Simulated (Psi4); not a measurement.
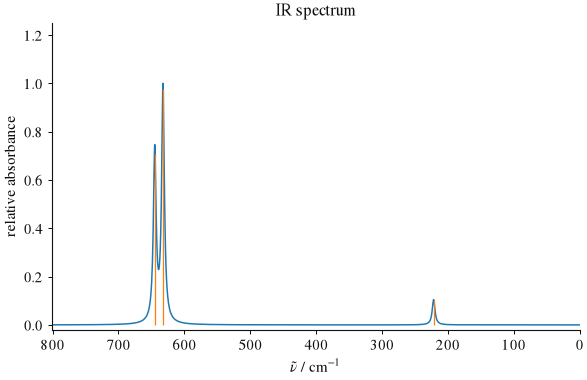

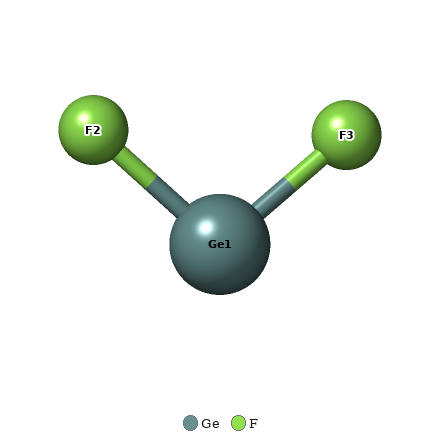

Infrared spectrum of GeF₂, SMILES [F][Ge][F], singlet. Unscaled harmonic wavenumbers and double-harmonic intensities, BP86/pcseg-1 with Psi4, at a geometry relaxed at this level, isolated molecule. Lorentzian lines of 5 cm⁻¹ full width. Close modes add up in the curve.

**List the modes.**

| cm⁻¹ | km/mol |
| --- | --- |
| 221.5 | 10.2 |
| 632.3 | 94.6 |
| 644.8 | 68.8 |

Caveats: closed-shell singlet; other spin states weren't compared here; double-zeta basis.

Time and hardware: the Psi4 run behind this (3 atoms in its input) took 38 s of wall time on one thread of AMD EPYC 7R43 (Zen 3). The host was shared with other jobs, which can slow a run.
